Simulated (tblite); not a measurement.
Geometry relaxation, with input and output: C$_{2}$F$_{4}$ (part 1 of 2)

C$_{2}$F$_{4}$, computed with GFN2-xTB geometry optimisation, gas phase (tblite 0.8.0).

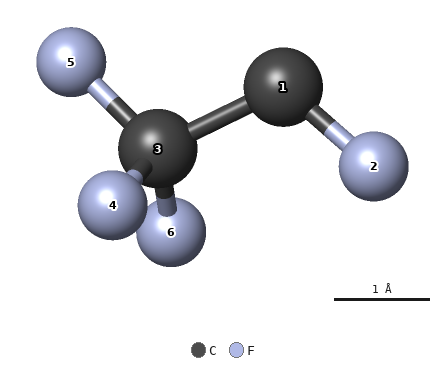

**Figure 1.** The input geometry (ball-and-stick view, seen at a tilt; atoms are numbered from 1 in the order of the input). Bond lengths as drawn: C–C 1.50 Å and C–F 1.30 to 1.35 Å.

Input
```
{"job": {"kind": "relax", "xc": "GFN2-xTB", "basis": "xTB"}, "charge": 0, "multiplicity": 1}
C      0.467500     0.257400    -0.091000
F      1.757700     0.433500    -0.058600
C      0.006600    -1.073000     0.435900
F      0.274900    -1.176800     1.707500
F     -1.323500    -1.224000     0.290700
F      0.599100    -2.054100    -0.218400
```

The first line tells a small driver script what to run in tblite; the rest is the geometry in Å.

Run on 1 CPU thread, shared host.

Launch command:
```bash
OMP_NUM_THREADS=1 python <driver script> task.json out
```

Log
```
step      E/eV     max force
  0    -627.47436    1.705
  1    -627.54944    0.994
  2    -627.57337    0.306
  3    -627.57792    0.186
  4    -627.57975    0.118
  5    -627.58060    0.073
  6    -627.58100    0.064
  7    -627.58133    0.049
  8    -627.58156    0.047
  9    -627.58169    0.039
 10    -627.58182    0.043
 11    -627.58201    0.052
 12    -627.58226    0.058
 13    -627.58249    0.044
 14    -627.58264    0.039
 15    -627.58275    0.039
 16    -627.58294    0.058
 17    -627.58342    0.115
 18    -627.58431    0.188
 19    -627.58560    0.189
 20    -627.58965    0.292
 21    -627.58568    0.900
 22    -627.59085    0.657
 23    -627.59400    0.148
 24    -627.59869    0.242
 25    -627.60141    0.179
 26    -627.60306    0.313
 27    -627.60499    0.179
 28    -627.60562    0.160
 29    -627.60657    0.148
 30    -627.60783    0.148
 31    -627.60875    0.063
 32    -627.60423    0.629
 33    -627.60892    0.035
 34    -627.60902    0.021
 35    -627.60904    0.135
 36    -627.60920    0.011
 37    -627.60924    0.011
 38    -627.60927    0.025
 39    -627.60928    0.015
 40    -627.60929    0.009
```

Trajectory as extended XYZ (Å, eV, eV/Å), 41 frames, from step=0 to step=40
```
6
Properties=species:S:1:pos:R:3:forces:R:3 step=0 energy=-627.47436
C     0.4675    0.2574   -0.0910    0.2000   1.5760  -0.6190
F     1.7577    0.4335   -0.0586   -0.6490  -0.5630   0.1790
C     0.0066   -1.0730    0.4359   -0.3920   0.2010  -0.6300
F     0.2749   -1.1768    1.7075    0.2320  -0.3270   1.4950
F    -1.3235   -1.2240    0.2907    0.3540   0.0870  -0.0600
F     0.5991   -2.0541   -0.2184    0.2550  -0.9750  -0.3650
6
Properties=species:S:1:pos:R:3:forces:R:3 step=1 energy=-627.54944
C     0.4703    0.2799   -0.0998   -0.3730   0.8550  -0.3440
F     1.7485    0.4254   -0.0561   -0.0520  -0.3830   0.1490
C     0.0010   -1.0701    0.4269    0.1250   0.0130   0.0100
F     0.2782   -1.1815    1.7289    0.0420  -0.1590   0.2840
F    -1.3185   -1.2228    0.2898    0.2530   0.0630  -0.0620
F     0.6027   -2.0681   -0.2236    0.0050  -0.3900  -0.0370
6
Properties=species:S:1:pos:R:3:forces:R:3 step=2 energy=-627.57337
C     0.4628    0.3023   -0.1088   -0.0770   0.2310  -0.0610
F     1.7458    0.4158   -0.0524   -0.1960  -0.2240   0.0700
C     0.0027   -1.0693    0.4256    0.1940   0.0380   0.0760
F     0.2797   -1.1857    1.7387    0.0150  -0.0600  -0.1780
F    -1.3121   -1.2212    0.2883    0.1460   0.0230  -0.0460
F     0.6035   -2.0789   -0.2253   -0.0820  -0.0080   0.1390
6
Properties=species:S:1:pos:R:3:forces:R:3 step=3 energy=-627.57792
C     0.4604    0.3116   -0.1119   -0.1310  -0.0100   0.0320
F     1.7411    0.4096   -0.0504   -0.0340  -0.1180   0.0380
C     0.0062   -1.0683    0.4261    0.0860   0.0780   0.0160
F     0.2804   -1.1878    1.7384    0.0420  -0.0230  -0.1800
F    -1.3081   -1.2204    0.2872    0.0820   0.0170  -0.0380
F     0.6023   -2.0817   -0.2233   -0.0450   0.0570   0.1330
6
Properties=species:S:1:pos:R:3:forces:R:3 step=4 energy=-627.57975
C     0.4570    0.3151   -0.1126   -0.0430  -0.0720   0.0630
F     1.7387    0.4050   -0.0489   -0.0330  -0.0600   0.0130
C     0.0086   -1.0663    0.4262   -0.0100   0.0600  -0.0260
F     0.2817   -1.1891    1.7357    0.0650   0.0060  -0.0980
F    -1.3050   -1.2198    0.2860    0.0150   0.0140  -0.0340
F     0.6013   -2.0820   -0.2204    0.0060   0.0520   0.0820
6
Properties=species:S:1:pos:R:3:forces:R:3 step=5 energy=-627.58060
C     0.4550    0.3154   -0.1116   -0.0170  -0.0420   0.0520
F     1.7368    0.4018   -0.0480   -0.0040  -0.0330   0.0030
C     0.0095   -1.0643    0.4257   -0.0530   0.0190  -0.0390
F     0.2835   -1.1895    1.7327    0.0680   0.0240  -0.0110
F    -1.3035   -1.2193    0.2849   -0.0340   0.0130  -0.0290
F     0.6010   -2.0812   -0.2175    0.0410   0.0190   0.0250
6
Properties=species:S:1:pos:R:3:forces:R:3 step=6 energy=-627.58100
C     0.4537    0.3147   -0.1103    0.0040   0.0040   0.0350
F     1.7359    0.3998   -0.0476   -0.0030  -0.0270  -0.0010
C     0.0090   -1.0632    0.4249   -0.0490  -0.0170  -0.0240
F     0.2856   -1.1892    1.7310    0.0510   0.0340   0.0190
F    -1.3034   -1.2188    0.2838   -0.0480   0.0070  -0.0220
F     0.6016   -2.0804   -0.2157    0.0460  -0.0010  -0.0070
6
Properties=species:S:1:pos:R:3:forces:R:3 step=7 energy=-627.58133
C     0.4527    0.3143   -0.1085    0.0080   0.0380   0.0210
F     1.7351    0.3975   -0.0472    0.0030  -0.0240  -0.0030
C     0.0078   -1.0627    0.4239   -0.0240  -0.0370  -0.0050
F     0.2881   -1.1882    1.7298    0.0210   0.0380   0.0230
F    -1.3043   -1.2183    0.2825   -0.0390  -0.0050  -0.0090
F     0.6029   -2.0797   -0.2144    0.0320  -0.0110  -0.0260
6
Properties=species:S:1:pos:R:3:forces:R:3 step=8 energy=-627.58156
C     0.4520    0.3148   -0.1067    0.0070   0.0430   0.0180
F     1.7346    0.3953   -0.0470    0.0050  -0.0210  -0.0060
C     0.0065   -1.0629    0.4231    0.0020  -0.0300   0.0040
F     0.2904   -1.1868    1.7292   -0.0090   0.0360   0.0080
F    -1.3057   -1.2180    0.2813   -0.0150  -0.0180   0.0040
F     0.6044   -2.0794   -0.2138    0.0100  -0.0100  -0.0280
6
Properties=species:S:1:pos:R:3:forces:R:3 step=9 energy=-627.58169
C     0.4516    0.3158   -0.1052    0.0020   0.0260   0.0240
F     1.7345    0.3935   -0.0470    0.0080  -0.0170  -0.0090
C     0.0057   -1.0635    0.4226    0.0140  -0.0080   0.0000
F     0.2917   -1.1853    1.7289   -0.0250   0.0290  -0.0070
F    -1.3067   -1.2182    0.2807    0.0090  -0.0270   0.0120
F     0.6055   -2.0794   -0.2140   -0.0080  -0.0030  -0.0190
6
Properties=species:S:1:pos:R:3:forces:R:3 step=10 energy=-627.58182
C     0.4514    0.3171   -0.1035    0.0000   0.0060   0.0300
F     1.7345    0.3917   -0.0471    0.0080  -0.0120  -0.0130
C     0.0053   -1.0641    0.4221    0.0170   0.0140  -0.0090
F     0.2922   -1.1834    1.7287   -0.0310   0.0190  -0.0150
F    -1.3073   -1.2189    0.2804    0.0260  -0.0310   0.0140
F     0.6063   -2.0794   -0.2145   -0.0190   0.0040  -0.0070
6
Properties=species:S:1:pos:R:3:forces:R:3 step=11 energy=-627.58201
C     0.4511    0.3192   -0.1001   -0.0010  -0.0180   0.0370
F     1.7347    0.3887   -0.0478    0.0080  -0.0050  -0.0190
C     0.0049   -1.0647    0.4211    0.0130   0.0390  -0.0200
F     0.2924   -1.1801    1.7280   -0.0310   0.0040  -0.0190
F    -1.3078   -1.2207    0.2803    0.0390  -0.0320   0.0120
F     0.6071   -2.0794   -0.2154   -0.0270   0.0120   0.0090
6
Properties=species:S:1:pos:R:3:forces:R:3 step=12 energy=-627.58226
C     0.4507    0.3219   -0.0946    0.0020  -0.0320   0.0380
F     1.7351    0.3844   -0.0490    0.0050   0.0040  -0.0270
C     0.0045   -1.0650    0.4194    0.0030   0.0520  -0.0250
F     0.2921   -1.1753    1.7268   -0.0230  -0.0150  -0.0150
F    -1.3080   -1.2239    0.2803    0.0390  -0.0260   0.0020
F     0.6078   -2.0791   -0.2167   -0.0260   0.0170   0.0260
6
Properties=species:S:1:pos:R:3:forces:R:3 step=13 energy=-627.58249
C     0.4505    0.3241   -0.0885    0.0050  -0.0230   0.0320
F     1.7356    0.3803   -0.0509    0.0040   0.0100  -0.0350
C     0.0042   -1.0646    0.4174   -0.0070   0.0400  -0.0160
F     0.2913   -1.1708    1.7254   -0.0100  -0.0270  -0.0020
F    -1.3075   -1.2275    0.2803    0.0220  -0.0120  -0.0120
F     0.6081   -2.0786   -0.2176   -0.0140   0.0130   0.0320
6
Properties=species:S:1:pos:R:3:forces:R:3 step=14 energy=-627.58264
C     0.4506    0.3252   -0.0843    0.0040   0.0020   0.0220
F     1.7360    0.3780   -0.0527    0.0040   0.0100  -0.0370
C     0.0040   -1.0637    0.4160   -0.0090   0.0120   0.0010
F     0.2906   -1.1685    1.7246   -0.0010  -0.0290   0.0100
F    -1.3069   -1.2300    0.2801    0.0000   0.0020  -0.0220
F     0.6080   -2.0780   -0.2176    0.0020   0.0040   0.0250
6
Properties=species:S:1:pos:R:3:forces:R:3 step=15 energy=-627.58275
C     0.4507    0.3258   -0.0812    0.0040   0.0230   0.0150
F     1.7364    0.3768   -0.0546    0.0020   0.0070  -0.0380
C     0.0038   -1.0630    0.4152   -0.0050  -0.0130   0.0170
F     0.2900   -1.1677    1.7241    0.0000  -0.0250   0.0170
F    -1.3065   -1.2314    0.2796   -0.0140   0.0130  -0.0270
F     0.6080   -2.0776   -0.2171    0.0140  -0.0040   0.0150
6
Properties=species:S:1:pos:R:3:forces:R:3 step=16 energy=-627.58294
C     0.4508    0.3275   -0.0754    0.0030   0.0460   0.0090
F     1.7370    0.3748   -0.0587   -0.0050   0.0020  -0.0390
C     0.0032   -1.0620    0.4143    0.0040  -0.0450   0.0360
F     0.2891   -1.1669    1.7238   -0.0040  -0.0170   0.0240
F    -1.3061   -1.2337    0.2780   -0.0290   0.0290  -0.0290
F     0.6083   -2.0769   -0.2158    0.0310  -0.0150  -0.0010
6
Properties=species:S:1:pos:R:3:forces:R:3 step=17 energy=-627.58342
C     0.4513    0.3327   -0.0604    0.0140   0.0660   0.0060
F     1.7385    0.3697   -0.0699   -0.0360  -0.0060  -0.0430
C     0.0020   -1.0603    0.4124    0.0210  -0.0930   0.0640
F     0.2866   -1.1648    1.7233   -0.0160  -0.0020   0.0340
F    -1.3056   -1.2388    0.2735   -0.0440   0.0640  -0.0300
F     0.6097   -2.0755   -0.2127    0.0610  -0.0300  -0.0300
6
Properties=species:S:1:pos:R:3:forces:R:3 step=18 energy=-627.58431
C     0.4530    0.3457   -0.0230    0.1160   0.0390   0.0080
F     1.7415    0.3576   -0.0991   -0.1820  -0.0110  -0.0440
C    -0.0009   -1.0575    0.4090    0.0460  -0.1490   0.0940
F     0.2797   -1.1604    1.7230   -0.0430   0.0290   0.0490
F    -1.3049   -1.2501    0.2617   -0.0520   0.1360  -0.0250
F     0.6141   -2.0724   -0.2055    0.1150  -0.0430  -0.0830
6
Properties=species:S:1:pos:R:3:forces:R:3 step=19 energy=-627.58560
C     0.4561    0.3500   -0.0068    0.0520   0.0290   0.0150
F     1.7414    0.3565   -0.1162   -0.1600  -0.0320  -0.0370
C    -0.0018   -1.0571    0.4101    0.0710  -0.1530   0.0860
F     0.2745   -1.1633    1.7252   -0.0620   0.0460   0.0540
F    -1.3049   -1.2520    0.2547   -0.0270   0.1610  -0.0120
F     0.6169   -2.0713   -0.2009    0.1270  -0.0520  -0.1050
6
Properties=species:S:1:pos:R:3:forces:R:3 step=20 energy=-627.58965
C     0.4655    0.3641    0.0468    0.0940  -0.1130   0.0100
F     1.7386    0.3512   -0.1722   -0.2880  -0.0500   0.0060
C    -0.0031   -1.0581    0.4146    0.1070  -0.0780   0.0360
F     0.2569   -1.1713    1.7336   -0.1080   0.0650   0.0380
F    -1.3047   -1.2542    0.2316    0.0860   0.1930   0.0290
F     0.6290   -2.0687   -0.1883    0.1080  -0.0170  -0.1180
6
Properties=species:S:1:pos:R:3:forces:R:3 step=21 energy=-627.58568
C     0.4820    0.3586    0.0612   -0.8640  -0.0070   0.2510
F     1.7234    0.3763   -0.2203    0.5240  -0.2040  -0.1280
C     0.0034   -1.0674    0.4363    0.2020   0.0790  -0.1420
F     0.2344   -1.2079    1.7553   -0.1630   0.0600  -0.0540
F    -1.3040   -1.2250    0.2109    0.3490   0.0840   0.1120
F     0.6432   -2.0716   -0.1773   -0.0480  -0.0120  -0.0400
6
Properties=species:S:1:pos:R:3:forces:R:3 step=22 energy=-627.59085
C     0.4879    0.3776    0.1307    0.3410  -0.3810  -0.1310
F     1.7191    0.3581   -0.2814   -0.6240  -0.0750   0.1920
C     0.0034   -1.0666    0.4354    0.1180   0.1850  -0.0820
F     0.2143   -1.2057    1.7602   -0.1580   0.0300  -0.0650
F    -1.2992   -1.2328    0.1873    0.3670   0.1240   0.1220
F     0.6569   -2.0677   -0.1660   -0.0430   0.1160  -0.0360
6
Properties=species:S:1:pos:R:3:forces:R:3 step=23 energy=-627.59400
C     0.4638    0.3651    0.0555    0.0140  -0.1440   0.0230
F     1.7296    0.3450   -0.1803   -0.0530   0.0290  -0.0440
C     0.0027   -1.0591    0.4154    0.0200  -0.0260   0.0280
F     0.2498   -1.1711    1.7351   -0.0260   0.0260   0.0970
F    -1.2968   -1.2475    0.2297   -0.0770   0.1150  -0.0200
F     0.6332   -2.0694   -0.1893    0.1220   0.0000  -0.0830
```

Cost: the GFN2-xTB geometry optimisation behind this (6 atoms in its input) needed 0.13 s of wall time on one thread of Arm Neoverse V1. The machine was shared with other jobs, which can slow a run.
